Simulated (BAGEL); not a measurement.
**HF/STO-3G (density fitting with cc-pvqz-jkfit) run of CH5GaO2 (SMILES [CH3][Ga]([OH])[OH])**

What is the energy change on altering one bond length of CH5GaO2 at HF/STO-3G (density fitting with cc-pvqz-jkfit)? 

The calculation is run with BAGEL 1.2.2.

2 further runs of the same task are left out: 1 that didn't finish, 1 set aside as unsound or not needed.

## 1. The molecule

CH5GaO2: 9 atoms, total charge 0, spin state singlet. As SMILES, `[CH3][Ga]([OH])[OH]`. The coordinates come from a PBE0-D4/def2-TZVP relaxation. This is one conformer, not always the lowest.

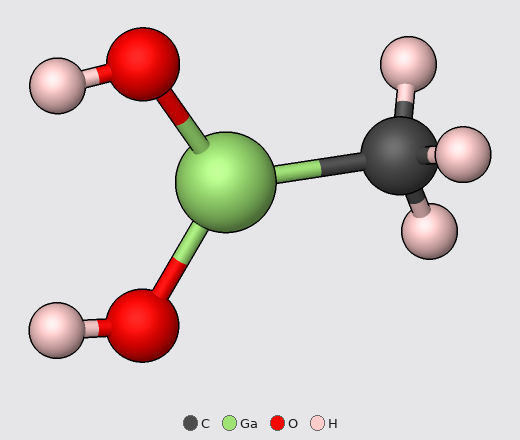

The structure, seen from a chosen angle (carbon dark grey, gallium green, oxygen red, hydrogen pink).

## 2. A single-point energy at HF/STO-3G (density fitting with cc-pvqz-jkfit)

The input, job.json:

```json
{ "bagel" : [

{
  "title" : "molecule",
  "basis" : "sto-3g",
  "df_basis" : "cc-pvqz-jkfit",
  "angstrom" : true,
  "geometry" : [
    { "atom" : "C", "xyz" : [    0.139500,    0.740600,   -1.385600 ] },
    { "atom" : "Ga", "xyz" : [   -0.022300,   -0.180400,    0.314900 ] },
    { "atom" : "O", "xyz" : [    0.237900,   -1.947500,    0.443200 ] },
    { "atom" : "O", "xyz" : [   -0.435700,    0.706800,    1.814800 ] },
    { "atom" : "H", "xyz" : [    0.259800,    0.024500,   -2.197900 ] },
    { "atom" : "H", "xyz" : [    1.005300,    1.404900,   -1.368100 ] },
    { "atom" : "H", "xyz" : [   -0.746600,    1.349900,   -1.568800 ] },
    { "atom" : "H", "xyz" : [    0.141200,   -2.314500,    1.323600 ] },
    { "atom" : "H", "xyz" : [   -0.490700,    0.169600,    2.607000 ] }
  ]
},
{
  "title" : "hf"
},
{
  "title" : "print",
  "file" : "orbitals.molden",
  "orbitals" : true
}

]}
```

Run with:

```sh
$ BAGEL_NUM_THREADS=1 BAGEL job.json > job.out
```

The program printed:

```text
* using 1 threads per process

  ===============================================================
  ===============================================================

  *** Geometry ***

  { "atom" : "C", "xyz" : [      0.263617,      1.399531,     -2.618405 ] },
  { "atom" : "Ga", "xyz" : [     -0.042141,     -0.340907,      0.595075 ] },
  { "atom" : "O", "xyz" : [      0.449566,     -3.680242,      0.837527 ] },
  { "atom" : "O", "xyz" : [     -0.823354,      1.335658,      3.429475 ] },
  { "atom" : "H", "xyz" : [      0.490951,      0.046298,     -4.153429 ] },
  { "atom" : "H", "xyz" : [      1.899742,      2.654876,     -2.585334 ] },
  { "atom" : "H", "xyz" : [     -1.410870,      2.550941,     -2.964602 ] },
  { "atom" : "H", "xyz" : [      0.266829,     -4.373771,      2.501241 ] },
  { "atom" : "H", "xyz" : [     -0.927289,      0.320498,      4.926516 ] },

  Number of auxiliary basis functions:      791

  Since a DF basis is specified, we compute 2- and 3-index integrals:
    o Being stored without compression. Storage requirement is 0.009 GB

  Number of basis functions:       38
  Number of electrons      :       58

    * METHOD: MOLECULE                             0.80

  *** RHF ***

  === Nuclear Repulsion ===
   287.7437801815

      * DIIS with orbital gradients will be used.

  === RHF iteration (sto-3g) ===
      0      -2088.77499182          0.01586488           0.09
      1      -2088.88897454          0.00544781           0.08
      2      -2088.90095720          0.00086266           0.08
      3      -2088.90154395          0.00019084           0.08
      4      -2088.90159740          0.00010157           0.08
      5      -2088.90162302          0.00002593           0.08
      6      -2088.90162469          0.00000951           0.08
      7      -2088.90162487          0.00000466           0.08
      8      -2088.90162490          0.00000238           0.08
      9      -2088.90162492          0.00000107           0.08
     10      -2088.90162492          0.00000030           0.08
     11      -2088.90162492          0.00000016           0.08
     12      -2088.90162492          0.00000006           0.08
     13      -2088.90162492          0.00000003           0.09
     14      -2088.90162492          0.00000001           0.08
     15      -2088.90162492          0.00000001           0.08
    * SCF iteration converged.

    * Permanent dipole moment:
           (    0.035539,     0.222911,    -0.423614) a.u.

    * METHOD: HF                                   1.46

    * METHOD: PRINT                                0.00

  ===============================================================
```

Wall time 2.5 s (1 thread of Intel Xeon Platinum 8259CL at 2.50GHz (Skylake/Cascade Lake), shared host); peak memory 0.099 GiB.

## 3. The distorted shape, same level

The input, input.json:

```json
{ "bagel": [

{
  "title": "molecule",
  "basis": "sto-3g",
  "df_basis": "cc-pvqz-jkfit",
  "angstrom": true,
  "geometry": [
    { "atom": "C", "xyz": [       0.121452,       0.848032,      -1.263735 ] },
    { "atom": "Ga", "xyz": [      -0.040348,      -0.072968,       0.436765 ] },
    { "atom": "O", "xyz": [       0.219852,      -1.840068,       0.565065 ] },
    { "atom": "O", "xyz": [      -0.453748,       0.814232,       1.936665 ] },
    { "atom": "H", "xyz": [       0.259800,       0.024500,      -2.197900 ] },
    { "atom": "H", "xyz": [       0.987252,       1.512332,      -1.246235 ] },
    { "atom": "H", "xyz": [      -0.764648,       1.457332,      -1.446935 ] },
    { "atom": "H", "xyz": [       0.123152,      -2.207068,       1.445465 ] },
    { "atom": "H", "xyz": [      -0.508748,       0.277032,       2.728865 ] }
  ]
},

{ "title": "hf" },

{ "title": "print", "file": "orbitals.molden", "orbitals": true }

]}
```

Run with:

```sh
$ BAGEL_NUM_THREADS=1 BAGEL input.json > input.out
```

The program printed:

```text
* using 1 threads per process

  ===============================================================
  ===============================================================

  *** Geometry ***

  { "atom" : "C", "xyz" : [      0.229511,      1.602548,     -2.388113 ] },
  { "atom" : "Ga", "xyz" : [     -0.076247,     -0.137890,      0.825366 ] },
  { "atom" : "O", "xyz" : [      0.415460,     -3.477225,      1.067818 ] },
  { "atom" : "O", "xyz" : [     -0.857459,      1.538675,      3.659766 ] },
  { "atom" : "H", "xyz" : [      0.490951,      0.046298,     -4.153429 ] },
  { "atom" : "H", "xyz" : [      1.865636,      2.857893,     -2.355043 ] },
  { "atom" : "H", "xyz" : [     -1.444975,      2.753958,     -2.734311 ] },
  { "atom" : "H", "xyz" : [      0.232724,     -4.170754,      2.731533 ] },
  { "atom" : "H", "xyz" : [     -0.961394,      0.523515,      5.156807 ] },

  Number of auxiliary basis functions:      791

  Since a DF basis is specified, we compute 2- and 3-index integrals:
    o Being stored without compression. Storage requirement is 0.009 GB

  Number of basis functions:       38
  Number of electrons      :       58

    * METHOD: MOLECULE                             0.83

  *** RHF ***

  === Nuclear Repulsion ===
   286.9850918119

      * DIIS with orbital gradients will be used.

  === RHF iteration (sto-3g) ===
      0      -2088.75377890          0.01597675           0.08
      1      -2088.86893819          0.00556478           0.08
      2      -2088.88138059          0.00088660           0.08
      3      -2088.88199574          0.00019269           0.07
      4      -2088.88204876          0.00010200           0.07
      5      -2088.88207321          0.00003330           0.07
      6      -2088.88207553          0.00001470           0.07
      7      -2088.88207596          0.00000693           0.07
      8      -2088.88207606          0.00000291           0.07
      9      -2088.88207607          0.00000161           0.08
     10      -2088.88207608          0.00000079           0.08
     11      -2088.88207608          0.00000032           0.07
     12      -2088.88207608          0.00000017           0.07
     13      -2088.88207608          0.00000009           0.09
     14      -2088.88207608          0.00000004           0.07
     15      -2088.88207608          0.00000002           0.07
     16      -2088.88207608          0.00000001           0.07
     17      -2088.88207608          0.00000001           0.07
    * SCF iteration converged.

    * Permanent dipole moment:
           (    0.038788,     0.208274,    -0.442327) a.u.

    * METHOD: HF                                   1.58

    * METHOD: PRINT                                0.00

  ===============================================================
```

Wall time 2.6 s (1 thread of Intel Xeon Platinum 8259CL at 2.50GHz (Skylake/Cascade Lake), shared host); peak memory 0.098 GiB.

## 4. Outcome

At HF/STO-3G (density fitting with cc-pvqz-jkfit):

| quantity | value |
| --- | --- |
| first shape: total energy | -2088.90162 Eh |
| first shape: dipole moment | 1.22 D |
| first shape: HOMO energy | -7.21 eV |
| first shape: LUMO energy | 6.42 eV |
| first shape: HOMO–LUMO gap | 13.63 eV |
| distorted shape: total energy | -2088.88208 Eh |
| distorted shape: dipole moment | 1.25 D |
| distorted shape: HOMO energy | -7.21 eV |
| distorted shape: LUMO energy | 6.41 eV |
| distorted shape: HOMO–LUMO gap | 13.61 eV |
| energy change with the C1–H5 bond stretched from 1.090 to 1.253 Å | 0.532 eV |

With the C1–H5 bond stretched from 1.090 to 1.253 Å the energy rises by 0.53 eV (51.3 kJ/mol). The first shape isn't relaxed at this level, so the change isn't measured from a minimum. The minimal basis adds a large error of its own.
